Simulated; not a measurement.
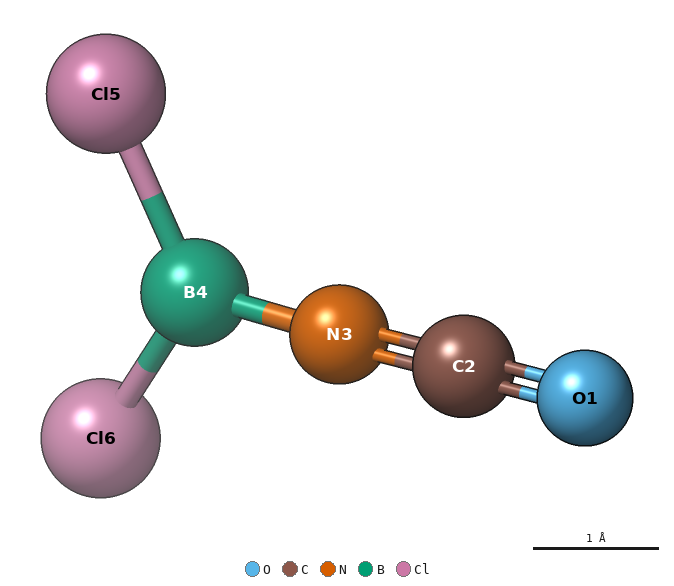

Orthographic view. Depth is shown by fading: the farther an atom, the more it takes the colour of the background. Computed geometry: PBE-D4/def2-SVP optimisation. No frequency run is at hand to confirm it as a minimum.

Write a MOL file (V2000) with the atoms in numerical order, bonds sorted by atom number with the orders drawn, and coordinates in the frame of the picture: x right, y up, z towards the viewer, origin at the mean position.

```
CBCl2NO
                    3D

  6  5  0  0  0  0  0  0  0  0999 V2000
    2.3100   -0.6200    1.4300 O   0  0  0  0  0  0  0  0  0  0  0  0
    1.3300   -0.3700    0.8200 C   0  0  0  0  0  0  0  0  0  0  0  0
    0.3300   -0.1100    0.1900 N   0  0  0  0  0  0  0  0  0  0  0  0
   -0.8300    0.2300   -0.5200 B   0  0  0  0  0  0  0  0  0  0  0  0
   -1.5500    1.8300   -0.3400 Cl  0  0  0  0  0  0  0  0  0  0  0  0
   -1.5900   -0.9500   -1.5900 Cl  0  0  0  0  0  0  0  0  0  0  0  0
  1  2  2  0
  2  3  2  0
  3  4  1  0
  4  5  1  0
  4  6  1  0
M  END
```

Timing: the run behind this (6 atoms in its input) took 13 s on 4 threads of Arm Neoverse V2. Command: `dft run in.yaml --threads 4 --pin off --events-out ev --progress --plain --max-ram 10444MiB`. The host was shared with other jobs. The program was a development build.
